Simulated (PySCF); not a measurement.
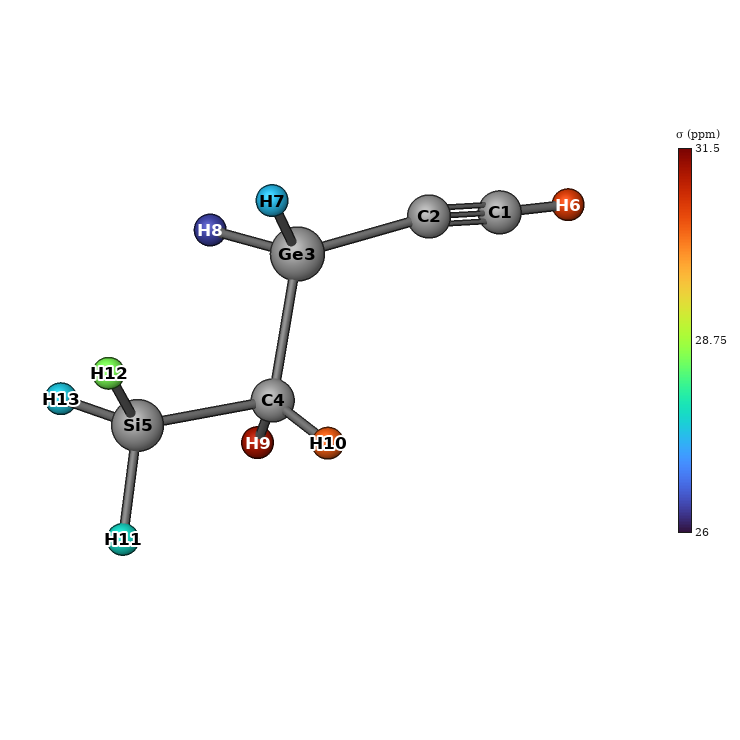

Atoms are coloured by their isotropic NMR shieldings (H only, the others grey). Geometry: a frame of a GFN2-xTB molecular-dynamics simulation, not a minimum. Method: GIAO PBE0/pcSseg-1 NMR shielding, non-relativistic, gas phase (PySCF 2.14.0).

> Which H atom is the most shielded (lowest chemical shift)?

H9 (31.14 ppm).

> Which H atom is the least shielded (highest chemical shift)?

H8 (26.40 ppm).

> How wide is the range of H shifts?

4.74 ppm.

Give the isotropic NMR shieldings of the H atoms atom by atom.

```tsv
atom	σ (ppm)
H6	30.66
H7	27.38
H8	26.40
H9	31.14
H10	30.37
H11	27.69
H12	28.51
H13	27.49
```

Time and hardware: the PBE0/pcSseg-1 NMR shielding run behind this (13 atoms in its input) took 45 s of wall time on one thread (processor not recorded).
